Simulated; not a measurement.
# One crystal, many levels of theory: PtSe2/PtSe2 (1T bilayer), part 2 of 2

Aim: the gap of PtSe2/PtSe2 (1T bilayer) at several levels of theory on one structure, with the time that each takes.

Density functionals, hybrids and G0W0, plane waves, PAW. Known limits of the many-body steps: finite bands, screening cutoff and k mesh; no spin-orbit coupling in G0W0; no spin polarisation.

So far. Step 4 (HSE06 on the 6×6×1 mesh): Over mesh and listed points the gap is 1.189 eV, from k = (0.067, 0.067, 0.000) to k = (0.250, 0.000, 0.000). The least direct gap found is 1.678 eV, at k = (0.200, 0.000, 0.000). On the 6×6×1 mesh alone the same run gives 1.542 eV, so that mesh misses an edge of HSE06: 1.542 − 1.189 = +0.353 eV. HSE06 against PBE: 1.189 − 0.658 = +0.531 eV, with the same mesh, files and cutoff, and both edges at the same k points.

In doubt: masses and optical values from hybrid runs of this build are listed as unsure (step 6), which bears on the screening that GW takes from such a start.

## (6) G0W0@HSE06, 6×6×1 mesh, 356 empty bands, screening to 48 eV, PAW set soft_1 files

This step: G0W0 on HSE06, plane waves, PAW; PAW set soft_1.

Input file input.yaml:

```yaml
crystal:
  lattice:
    - [3.7096870707, 0.0, 0.0]
    - [-1.8548435354, 3.2126832433, 0.0]
    - [0.0, 0.0, 39.6]
  atoms:
    - { symbol: Pt, position: [0.0, 0.0, 0.4298689117] }
    - { symbol: Se, position: [0.3333333333, 0.6666666667, 0.4631409329] }
    - { symbol: Se, position: [0.6666666667, 0.3333333333, 0.3963767553] }
    - { symbol: Pt, position: [0.3333333333, 0.6666666667, 0.5701310883] }
    - { symbol: Se, position: [0.6666666667, 0.3333333333, 0.6036232447] }
    - { symbol: Se, position: [0.0, 0.0, 0.5368590671] }
  periodic: [true, true, false]
kpoints:
  mp_grid: { grid: [6, 6, 1] }
hamiltonian:
  xc: hse06
  pseudopotentials: { kind: paw, paw: { folder: soft_1 } }
scf:
  occupations: { method: fixed }
gw:
  n_empty_bands: 356
  ecut_chi: 48
  qp_bands: [v2, c2]
  qp_kpoints: band_edges
  screening: { model: contour_deformation }
```

Started as:

```console
dft run input.yaml --threads 3 --pin off --max-ram 92160MiB --backend cuda --events-out ev --progress --plain --runs-dir out --devices 1 --max-vram 13GiB
```

Numbers of over 12 decimals in the logs are rounded to 6 here.

What it wrote:

```text
GPUs: using 1 of 1 available (devices: 1).
[...]
GPU FFT provider: cuFFT
GPU libraries: cuBLAS 13.8.2, cuFFT 12.4.0, cuSOLVER 12.3.4
Crystal: 6 atoms, lattice volume = 471.955 Å³
Basis set: ecut = 420 eV, 9289 PW (Γ)
Bands: 60, of which v1, the nominal top of the filled ones, is band 50 counted from 1 (49 counted from 0)
Symmetry: 12 space group operations
[...]
k-points: 7 of 36
[...]
1    51     -4.0048   -15.8245    -2.4063   -18.8825  0.7657    -3.3426    -3.3532  root
     1    52     -3.6935   -15.8940    -2.4986   -19.0620  0.7603    -3.0114    -3.0242  root
[...]
6    49     -7.5298   -23.6301     3.0643   -21.0566  0.7353    -7.0459    -7.0390  root
     6    50     -7.5298   -23.6301     3.0643   -21.0566  0.7353    -7.0459    -7.0390  root
     6    51     -4.1646   -15.0695    -2.6451   -18.3063  0.7628    -3.5643    -3.5730  root
     6    52     -3.7548   -15.6829    -2.7635   -19.0933  0.7549    -3.0957    -3.1080  root
[key lines of the parts left out:]
Free energy (F): -46938.373309 eV
Fermi energy:    -5.707052 eV
```

Elapsed: 93 s, on 1 × NVIDIA H100 80GB HBM3 (shared by 6 runs) with 3 threads of AMD EPYC 7R13 (Zen 3), shared host; peak memory 2.8 GiB; 2 min of CPU time.

Numbers from this step:

```
bands summed                                    : 406
plane waves in the screening matrix             : 345
G0W0 gap over the corrected points              : 1.822 eV
k of the valence top                            : 0, 0.1667, 0
k of the conduction bottom                      : 0.3333, 0.3333, 0
starting gap on the mesh                        : 1.542 eV
Z at the valence top                            : 0.7600
Z at the conduction bottom                      : 0.7628
least direct G0W0 gap over the corrected points : 2.042 eV
```

Over 6 of 7 irreducible mesh points the G0W0 gap is 1.822 eV, from k = (0.000, 0.167, 0.000) to k = (0.333, 0.333, 0.000). The HSE06 gap of this run on the mesh is 1.542 eV. The two states that bound the G0W0 gap lie that far apart at the start, so the correction of the gap is 1.822 − 1.542 = +0.280 eV. G0W0@HSE06 against G0W0@PBE with 816 bands: 1.822 − 1.517 = +0.305 eV. The runs also differ in empty bands (766 and 356) and screening cutoff (eV) (80.0 and 48), so how much of this comes from the start alone is not known.

## (7) All levels together

Each gap is the least one over the points named; times are wall times on shared hosts, not benchmarks. A G0W0 time includes the run's own self-consistent start. Runs with listed points see these and the mesh alone, so an edge that moves elsewhere is missed. Rows marked * are further runs, not shown as steps, whose inputs differ from the G0W0 step on the same start in the columns given; solver thresholds can differ too.

```
     level   mesh       files, cutoff  bands summed, screening                          points  gap (eV)            valence top      conduction bottom  least direct gap (eV)   time
       PBE  6×6×1  soft_1 PAW, 420 eV                        -                   mesh and path     0.658  (0.067, 0.067, 0.000)  (0.250, 0.000, 0.000)                  1.103    6 s
   PBE+SOC  6×6×1  soft_1 PAW, 420 eV                        -          mesh and listed points     0.641  (0.067, 0.067, 0.000)  (0.250, 0.000, 0.000)                  1.034  9.6 s
     HSE06  6×6×1  soft_1 PAW, 420 eV                        -          mesh and listed points     1.189  (0.067, 0.067, 0.000)  (0.250, 0.000, 0.000)                  1.678   51 s
 G0W0@PBE*  6×6×1  soft_1 PAW, 420 eV               362, 44 eV  6 of 7 irreducible mesh points     1.439  (0.000, 0.167, 0.000)  (0.333, 0.333, 0.000)                  1.650   30 s
  G0W0@PBE  6×6×1  soft_1 PAW, 420 eV               816, 80 eV  6 of 7 irreducible mesh points     1.517  (0.000, 0.167, 0.000)  (0.333, 0.333, 0.000)                  1.719   53 s
G0W0@HSE06  6×6×1  soft_1 PAW, 420 eV               406, 48 eV  6 of 7 irreducible mesh points     1.822  (0.000, 0.167, 0.000)  (0.333, 0.333, 0.000)                  2.042   93 s
```

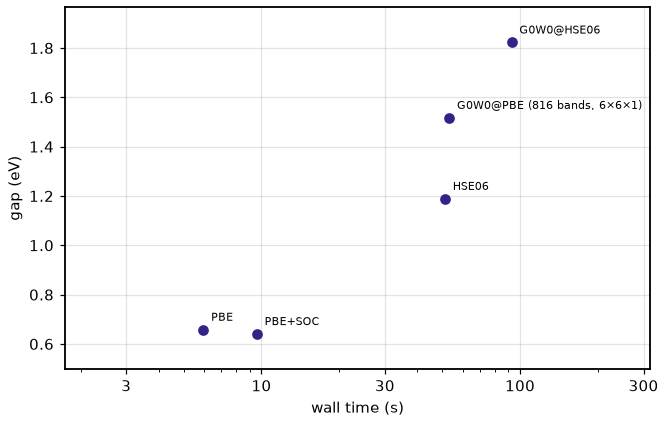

Gap against wall time for the runs shown as steps.

## (8) What came out

| Item | Value |
| --- | --- |
| PBE, over mesh and path | 0.658 eV |
| PBE+SOC, over mesh and listed points | 0.641 eV |
| HSE06, over mesh and listed points | 1.189 eV |
| G0W0@PBE (816 bands, 6×6×1), over 6 of 7 irreducible mesh points | 1.517 eV |
| G0W0@HSE06, over 6 of 7 irreducible mesh points | 1.822 eV |
| known limits | finite bands, screening cutoff and k mesh; no spin-orbit coupling in G0W0; no spin polarisation |

**Reading.** The rows run from 0.641 eV (PBE+SOC) to 1.822 eV (G0W0@HSE06). They differ in bands and screening cutoff of G0W0 and the points over which the gap was sought as well as in level, so only pairs that share these are like for like. PBE+SOC against PBE: 0.641 − 0.658 = −0.017 eV, with the same mesh, set of files (read in its fully relativistic form for the spin-orbit run) and cutoff, and both edges at the same k points. The spin-orbit run sees mesh and listed points alone, so its gap is an upper bound: the coupling can move an edge off these points, and the change over the zone, its sign included where it is small, is not known. HSE06 against PBE: 1.189 − 0.658 = +0.531 eV, with the same mesh, files and cutoff, and both edges at the same k points. G0W0@PBE (816 bands, 6×6×1) moves the gap of its own start on the mesh by 1.517 − 0.952 = +0.565 eV, between the same two levels. Over mesh and path, PBE puts the valence top at k = (0.067, 0.067, 0.000) and conduction bottom at k = (0.250, 0.000, 0.000), where no G0W0 correction was computed. The G0W0 gap over the whole zone is therefore not known from this run; at its settings it can only be equal to or under the 1.517 eV found, and no correction is carried over from another point. For the start itself the gap is 0.658 eV over mesh and path and 0.952 eV on the mesh of the G0W0 run. G0W0@HSE06 moves the gap of its own start on the mesh by 1.822 − 1.542 = +0.280 eV, between the same two levels. Over mesh and listed points, HSE06 puts the valence top at k = (0.067, 0.067, 0.000) and conduction bottom at k = (0.250, 0.000, 0.000), where no G0W0 correction was computed. The G0W0 gap over the whole zone is therefore not known from this run; at its settings it can only be equal to or under the 1.822 eV found, and no correction is carried over from another point. For the start itself the gap is 1.189 eV over mesh and listed points and 1.542 eV on the mesh of the G0W0 run. What spin-orbit coupling does to the G0W0 levels was not computed, so no sum with the G0W0 gap is formed. For G0W0@PBE: from 362 bands and 44 eV to 816 bands and 80 eV the gap moves by 1.517 − 1.439 = +0.078 eV; bands and screening cutoff rise together, so their parts are not told apart. Two runs can't test a law of convergence, so the limit is not known. The other G0W0 rows are shown at one basis each (406 bands), so their distance from the limit is not known here. The G0W0 runs are scalar-relativistic. The runs have no spin polarisation, and the cell holds Pt; whether a magnetic state lies lower is not shown here. Where d states form a band edge, one-shot GW is known to depend on its start; the orbital character of the edges was not analysed here. No pair of G0W0 runs that differ in the mesh alone is shown (6×6×1 is a supercell whose nearest images lie 22 Å apart), so the error from the mesh is not known here. G0W0 is shown with one set of atomic data (soft_1 PAW), so the error from the files is not known here.

[Paths, hosts, dates, memory and timing lines, banners, echoed tables and standing remarks are left out of the program output.]

[Logs are printed without paths, hosts, clocks, repeated set-up lines and the standing remarks that a program may print on its own settings, such as how far it seeks lower states.]

[Runs of the session that timed out or met a known fault of the program may be left out.]

[Cells called generated may have been cut or substituted from an entry of the Crystallography Open Database or the Materials Project.]

[Hosts, paths, dates, database ids (printed as entryN), source tags and the programs' standing remarks are cut or masked in the printed files.]
